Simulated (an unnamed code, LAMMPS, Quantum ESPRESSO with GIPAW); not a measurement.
# Si6Al2Ca2O11N4: predicting 27Al and 15N parameters site by site

The model is a silicon aluminium oxynitride glass of 25 atoms, Si6Al2Ca2O11N4, relaxed by DFT.

```xyz
25
Lattice="7.0802 0.0075 -0.1711 0.0075 7.0242 -0.1592 -0.1711 -0.1592 6.6112" Properties=species:S:1:pos:R:3 pbc="T T T"
Si    1.1644    3.2775    1.3023
Si    5.5107    6.2963    1.1027
Si    6.0896    1.4572    6.1073
Si    6.5583    4.3510    3.4351
Si    3.4250    1.2301    0.5848
Si    0.1258    6.7461    3.7985
Al    1.7543    5.4060    6.0131
Al    4.3774    3.7273    5.6803
Ca    3.0243    5.4050    2.8666
Ca    1.6773    2.1374    4.5990
O     6.4673    0.9611    4.5382
O     6.4844    0.2302    0.3956
O     5.1932    3.8359    4.1114
O     2.5718    2.3343    1.4438
O     4.1664    0.2018    1.6791
O     2.2893    0.0848    6.2829
O     1.7854    4.8291    0.9950
O     4.9465    4.9891    0.3667
O     0.2948    5.3881    4.8501
O     2.7857    4.3069    5.0567
O     1.5996    0.0982    3.4807
N     6.1856    5.8514    2.5954
N     4.4047    1.9175    6.2096
N     0.3205    2.8029   -0.0732
N     0.5843    3.3335    2.9043
```

Atoms are numbered through the whole cell, in this order.

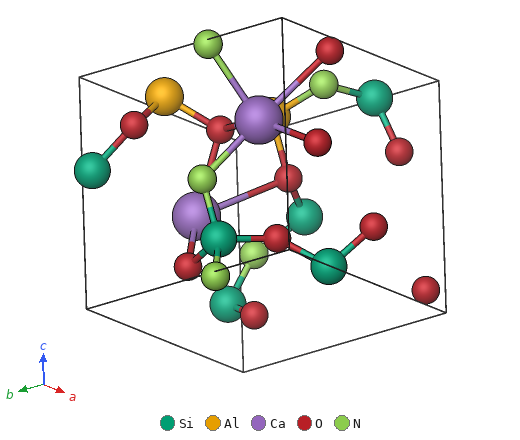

The relaxed model (silicon teal, aluminium orange, calcium purple, oxygen red, nitrogen green). Bonds to atoms that aren't drawn are left out. Some periodic images of atoms are drawn too.

```tsv
atom	surroundings	further	mean bond (Å)	bridge angle (°)
Al7	Al[4]	O4; next 1 Al, 4 Si (an anion bridges three)	1.801	129
Al8	Al[4]	NO3; next 1 Al, 4 Si (an anion bridges three)	1.803	141
N22	N on 3 (SiSiSi)	-	1.722	-
N23	N on 3 (AlSiSi)	-	1.791	-
N24	bridging Si-N-Si	near 1 Ca	1.677	132
N25	bridging Si-N-Si	near 1 Ca	1.680	130
```

**Question.** What NMR parameters does DFT with PBE give for these sites (GIPAW shieldings, PAW field gradients)?

σ_iso holds no macroscopic shape term. C_Q is for 27Al and 14N.

```tsv
atom	σ_iso (ppm)	span (ppm)	C_Q (MHz)	η_Q
Al7	496.8	45.4	8.86	0.09
Al8	488.2	37.9	6.65	0.23
N22	146.9	30.9	-2.05	0.23
N23	157.8	35.7	-2.06	0.58
N24	118.8	37.0	1.37	0.86
N25	118.9	55.3	1.74	0.59
```

The shares of structural units belong to this one small cell, cooled at 20 K/ps, and are not those of a real glass; strain and the lack of motion tend to raise C_Q of tetrahedral and modifier sites. In tests on four oxide crystals this set-up gave field gradients 4 to 9 % above those of a second PAW code at oxygen, and 6 % below at Al in corundum. The k mesh (2×2×2, shifted) is coarse and was not converged for this cell.

(Drawn from a calculation with the unnamed code and Quantum ESPRESSO with GIPAW.)

Measured cost of this study's runs, whether or not they are used above (PBE, Ca2Al2Si6N4O11, 25 atoms, k-mesh 2×2×2), on shared hosts:

| program | run | cutoff | hardware | wall time |
| --- | --- | --- | --- | --- |
| unnamed code | SCF and fields at the nuclei | 420 eV | 4 threads of Arm Neoverse V2 | 6.6 s |

Each time is that of one step. Some steps read the files of earlier runs, which need not all be listed here.

[Logs are printed without paths, hosts, clocks, repeated set-up lines and the standing remarks that a program may print on its own settings, such as how far it seeks lower states.]

[Hosts, paths, dates, database ids (printed as entryN), source tags and the programs' standing remarks are cut or masked in the printed files.]

[Where a shifted k mesh is named, it is that of the shielding runs; field gradients and relaxations by the unnamed code can have run on the unshifted mesh.]

[This study's Quantum ESPRESSO runs used a patched development version (8.0dev).]
